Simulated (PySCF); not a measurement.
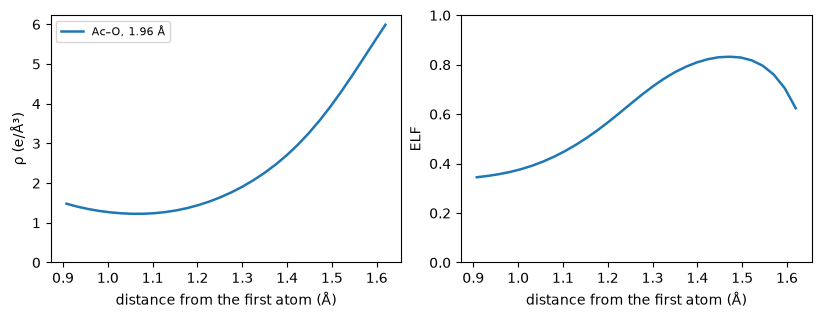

AcO (doublet). Electron density and ELF along straight lines between neighbouring atoms. The curves leave out the atomic cores.

The calculation used PySCF, PBE0/ANO-RCC-VDZP, spin-free X2C-1e, Gaussian nucleus, at a bond length of 1.963 Å.

```xyz
2

Ac    0.0000    0.0000   -0.1292
O     0.0000    0.0000    1.8338
```

What can be read from the curves?

Answer. Ac–O (1.96 Å): ρ is about 1.3 e/Å³ halfway; the ELF is about 0.35 at the midpoint.
